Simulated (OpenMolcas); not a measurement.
# A workflow on NS (Mononitrogen monosulfide)

We compute the energy (doublet NS, ROHF/ANO-RCC-MB), then the energy (doublet NS, CASSCF(9,7)/ANO-RCC-VTZP), then the energy (doublet NS, CASPT2(9,7)/ANO-RCC-VTZP), then the energy (quartet NS, CASPT2(9,7)/ANO-RCC-VTZP) of NS. 

The calculation is run with OpenMolcas 26.06.

**1. The system as given**

NS has 2 atoms, charge 0, and is taken as a doublet. SMILES: `[N]=S`. Geometry: relaxed at GFN2-xTB.

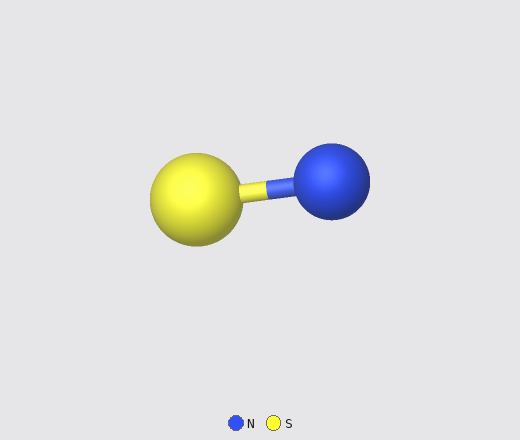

Viewed from a chosen angle; nitrogen blue, sulfur yellow.

**2. A single-point energy at ROHF/ANO-RCC-MB (DKH2) (run 1)**

Contents of step1.input:

```
* NS Hartree-Fock

&GATEWAY
  Coord
  2
  bohr
  N      0.00000000     0.00000000     0.00000000
  S      0.00000000     0.00000000     2.76500947
  Basis = ANO-RCC-MB
  Group = NoSym

&SEWARD

&SCF
  UHF
  Spin = 2
  PrOrbitals = 0

&RASSCF
  FileOrb = $Project.UnaOrb
  Spin = 2
  Nactel = 1 0 0
  Inactive = 11
  Ras2 = 1
  OutOrbitals = Canonical
  OrbListing = Nothing
```

On the command line:

```bash
$ export MOLCAS_MEM=1860
$ pymolcas step1.input > step1.log
```

The program printed:

```text
--- Start Module: gateway ---
[...]
--- Stop Module: gateway /rc=_RC_ALL_IS_WELL_ ---
[...]
      Basis functions           14
[...]
--- Start Module: scf ---
[...]
       Convergence after  26 Iterations
[...]
::    Total SCF energy                               -452.8773979255
[...]
      Total spin, S                                     0.6444115878
[...]
--- Stop Module: scf /rc=_RC_ALL_IS_WELL_ ---
[...]
--- Start Module: rasscf ---
[...]
      Number of active orbitals                  1
[...]
      Spin quantum number                      0.5
[...]
      Active orbitals                            1
[...]
      Number of CSFs                             1
[...]
      Number of root(s) required                 1
[...]
      Convergence after 11 iterations
[...]
      printout of CI-coefficients larger than  0.05 for root  1
      energy=    -452.869642
      conf/sym  1     Coeff  Weight
             1  u   1.00000 1.00000
      Natural orbitals and occupation numbers for root  1
      sym 1:   1.000000
      ************************************************************************************************************************
      *                                                    Final results                                                     *
[...]
::    RASSCF root number  1 Total energy:   -452.86964244
[...]
      Total electronic charge=   23.000000
      Total            charge=   -0.000000
[...]
      Dipole Moment (debye):
      Origin of the operator (angstrom)=    0.0000    0.0000    1.0175
                   X=  9.3141E-14               Y= -1.9387E-12               Z=  4.5868E-01           Total=  4.5868E-01
      Quadrupole Moment (debye*angstrom):
[...]
--- Stop Module: rasscf /rc=_RC_ALL_IS_WELL_ ---
[...]
```

It took 2.9 s on 1 thread of Intel Xeon 6975P-C (Granite Rapids), shared host; peak memory 0.37 GiB.

**3. The energy at CASSCF(9,7)/ANO-RCC-VTZP (DKH2) (run 2)**

Contents of step2.inp:

```
&GATEWAY
COORD
2
bohr
N      0.00000000     0.00000000     0.00000000
S      0.00000000     0.00000000     2.76500947
BASIS=ANO-RCC-MB
GROUP=NoSym
&SEWARD
&RASSCF
FILEORB=$CurrDir/step1.RasOrb
SPIN=2
NACTEL=9 0 0
INACTIVE=7
RAS2=7
ORBLISTING=Nothing
>>> COPY $Project.RunFile RUNFIL1
>>> COPY $Project.RasOrb INPORB
&GATEWAY
COORD
2
bohr
N      0.00000000     0.00000000     0.00000000
S      0.00000000     0.00000000     2.76500947
BASIS=ANO-RCC-VTZP
GROUP=NoSym
&SEWARD
>>> COPY $Project.RunFile RUNFIL2
&EXPBAS
&RASSCF
FILEORB=$Project.ExpOrb
SPIN=2
NACTEL=9 0 0
INACTIVE=7
RAS2=7
ORBLISTING=Nothing
ORBAPPEAR=Compact
```

On the command line:

```bash
$ export MOLCAS_MEM=1860
$ pymolcas step2.inp > step2.log
```

The program printed:

```text
--- Start Module: gateway ---
[...]
--- Stop Module: gateway /rc=_RC_ALL_IS_WELL_ ---
[...]
      Basis functions           14
[...]
      Number of active orbitals                  7
[...]
      Spin quantum number                      0.5
[...]
      Active orbitals                            7
[...]
      Number of CSFs                           490
[...]
      Number of root(s) required                 1
[...]
      Convergence after 11 iterations
[...]
      printout of CI-coefficients larger than  0.05 for root  1
      energy=    -452.969208
      conf/sym  1111111     Coeff  Weight
             1  2222u00  -0.95745 0.91672
             5  222udu0  -0.06301 0.00397
            41  2220u20  -0.16084 0.02587
            53  22uduud  -0.06672 0.00445
            56  2u2d2u0  -0.09422 0.00888
            78  2202u02  -0.06364 0.00405
[...]
      Natural orbitals and occupation numbers for root  1
      sym 1:   1.986885   1.972208   1.967250   1.907064   1.026693   0.105036   0.034864
      ************************************************************************************************************************
      *                                                    Final results                                                     *
[...]
::    RASSCF root number  1 Total energy:   -452.96920799
[...]
      Basis functions           64
[...]
--- Start Module: expbas ---
[...]
--- Stop Module: expbas /rc=_RC_ALL_IS_WELL_ ---
--- Start Module: rasscf ---
[...]
      Convergence after 14 iterations
[...]
      Natural orbitals and occupation numbers for root  1
      sym 1:   1.991953   1.918061   1.972052   1.972670   0.089397   1.026142   0.029725
      ************************************************************************************************************************
      *                                                    Final results                                                     *
[...]
::    RASSCF root number  1 Total energy:   -453.14947796
[...]
      Total electronic charge=   23.000000
      Total            charge=   -0.000000
[...]
      Dipole Moment (debye):
      Origin of the operator (angstrom)=    0.0000    0.0000    1.0175
                   X=  1.1554E-08               Y= -4.0635E-08               Z=  1.7276E+00           Total=  1.7276E+00
      Quadrupole Moment (debye*angstrom):
[...]
--- Stop Module: rasscf /rc=_RC_ALL_IS_WELL_ ---
[...]
```

Run time: 6 s. Hardware: 1 thread of Intel Xeon 6975P-C (Granite Rapids), shared host; peak memory 0.41 GiB.

**4. A single-point energy at CASPT2(9,7)/ANO-RCC-VTZP (DKH2, ipea shift 0.25 Eh, pt2 variant SS) (run 3)**

Contents of step3.inp:

```
&GATEWAY
 Coord
 2
 bohr
 N      0.00000000     0.00000000     0.00000000
 S      0.00000000     0.00000000     2.76500947
 Basis = ANO-RCC-VTZP
 Group = NoSym

&SEWARD

&RASSCF
 FileOrb = $CurrDir/step2.RasOrb
 Spin = 2
 Nactel = 9 0 0
 Inactive = 7
 Ras2 = 7
 OrbListing = Nothing
 OrbAppear = Compact

&CASPT2
 Imaginary = 0.2
```

On the command line:

```bash
$ export MOLCAS_MEM=1860
$ pymolcas step3.inp > step3.log
```

The program printed:

```text
--- Start Module: gateway ---
[...]
--- Stop Module: gateway /rc=_RC_ALL_IS_WELL_ ---
[...]
      Basis functions           64
[...]
--- Start Module: rasscf ---
[...]
      Number of active orbitals                  7
[...]
      Spin quantum number                      0.5
[...]
      Active orbitals                            7
[...]
      Number of CSFs                           490
[...]
      Number of root(s) required                 1
[...]
      Convergence after  6 iterations
[...]
      printout of CI-coefficients larger than  0.05 for root  1
      energy=    -453.149478
      conf/sym  1111111     Coeff  Weight
             2  22220u0  -0.96365 0.92862
            57  2u2du20   0.09731 0.00947
            79  22020u2  -0.06361 0.00405
            85  2ud2uud   0.06399 0.00409
            96  20222u0   0.15206 0.02312
           112  02222u0   0.05756 0.00331
[...]
      Natural orbitals and occupation numbers for root  1
      sym 1:   1.991952   1.918061   1.972053   1.972669   0.089399   1.026144   0.029722
      ************************************************************************************************************************
      *                                                    Final results                                                     *
[...]
::    RASSCF root number  1 Total energy:   -453.14947796
[...]
      Total electronic charge=   23.000000
      Total            charge=   -0.000000
[...]
      Dipole Moment (debye):
      Origin of the operator (angstrom)=    0.0000    0.0000    1.0175
                   X=  8.5263E-10               Y= -1.3468E-09               Z=  1.7276E+00           Total=  1.7276E+00
      Quadrupole Moment (debye*angstrom):
[...]
--- Stop Module: rasscf /rc=_RC_ALL_IS_WELL_ ---
[...]
--- Start Module: caspt2 ---
[...]
      E2 (Variational):          -0.2657860288
      Total energy:            -453.4152639900
[...]
      Reference weight:           0.91641
[...]
::    CASPT2 Root  1     Total energy:   -453.41526399
[...]
--- Stop Module: caspt2 /rc=_RC_ALL_IS_WELL_ ---
[...]
```

It took 3.9 s on 1 thread of Intel Xeon 6975P-C (Granite Rapids), shared host; peak memory 0.41 GiB.

**5. The quartet: the energy at CASPT2(9,7)/ANO-RCC-VTZP (DKH2, ipea shift 0.25 Eh, pt2 variant SS) (run 4)**

Contents of step4.input:

```
>>> EXPORT MOLCAS_PRINT=2

&GATEWAY
 Coord
 2
 angstrom
 N        0.000000       0.000000       0.000000
 S        0.000000       0.000000       1.463180
 Basis
 ANO-RCC-VTZP
 Group
 NoSym

&SEWARD

&RASSCF
 FileOrb
 $CurrDir/step2.RasOrb
 Spin
 4
 Nactel
 9 0 0
 Inactive
 7
 Ras2
 7
 OrbListing
 Nothing
 OrbAppear
 Compact

&CASPT2
 Imaginary
 0.2
```

On the command line:

```bash
$ export MOLCAS_MEM=1860
$ pymolcas step4.input > step4.log
```

The program printed:

```text
--- Start Module: gateway ---
[...]
--- Stop Module: gateway /rc=_RC_ALL_IS_WELL_ ---
[...]
      Basis functions           64
[...]
--- Start Module: rasscf ---
[...]
      Number of active orbitals                  7
[...]
      Spin quantum number                      1.5
[...]
      Active orbitals                            7
[...]
      Number of CSFs                           224
[...]
      Number of root(s) required                 1
[...]
      Convergence after 18 iterations
[...]
      printout of CI-coefficients larger than  0.05 for root  1
      energy=    -452.994282
      conf/sym  1111111     Coeff  Weight
             7  2u22uu0   0.98783 0.97582
            90  2uduu2u  -0.05411 0.00293
           115  2u02uu2  -0.07385 0.00545
           141  2uuuu2d  -0.07915 0.00627
      Natural orbitals and occupation numbers for root  1
      sym 1:   1.994945   1.002060   1.974554   1.987639   0.998856   1.011503   0.030444
      ************************************************************************************************************************
      *                                                    Final results                                                     *
[...]
::    RASSCF root number  1 Total energy:   -452.99428207
[...]
      Total electronic charge=   23.000000
      Total            charge=   -0.000000
[...]
      Dipole Moment (debye):
      Origin of the operator (angstrom)=    0.0000    0.0000    1.0175
                   X=  2.1178E-10               Y= -6.4937E-09               Z=  1.3975E+00           Total=  1.3975E+00
      Quadrupole Moment (debye*angstrom):
[...]
--- Stop Module: rasscf /rc=_RC_ALL_IS_WELL_ ---
[...]
--- Start Module: caspt2 ---
[...]
      E2 (Variational):          -0.2726607049
      Total energy:            -453.2669427762
[...]
      Reference weight:           0.91359
[...]
::    CASPT2 Root  1     Total energy:   -453.26694278
[...]
--- Stop Module: caspt2 /rc=_RC_ALL_IS_WELL_ ---
[...]
```

It took 4.8 s on 1 thread of Intel Xeon 6975P-C (Granite Rapids), shared host; peak memory 0.41 GiB.

**6. The series**

```tsv
run	level	active rule	inactive	partner	energy (Eh)	dipole moment (D) of the reference	wall time
1	ROHF/ANO-RCC-MB (DKH2)	–	–	base	-452.869642	0.46	2.9 s
2	CASSCF(9,7)/ANO-RCC-VTZP (DKH2)	frontier window	7	base	-453.149478	1.73	6 s
3	CASPT2(9,7)/ANO-RCC-VTZP (DKH2, ipea shift 0.25 Eh, pt2 variant SS)	frontier window	7	base	-453.415264	1.73	3.9 s
4	CASPT2(9,7)/ANO-RCC-VTZP (DKH2, ipea shift 0.25 Eh, pt2 variant SS)	frontier window	7	other spin	-453.266943	1.40	4.8 s
```

**7. What came out**

| quantity | value |
| --- | --- |
| quartet: total energy | -453.26694 Eh |
| quartet: dipole moment (CASSCF density) | 1.40 D |
| vertical energy of the quartet above the doublet | 4.036 eV |

**Reading.** At this shape the quartet lies 4.04 eV (389 kJ/mol) above the doublet. In run 1 the basis is minimal, so the values are rough. All runs together took 18 s, the longest 6 s.
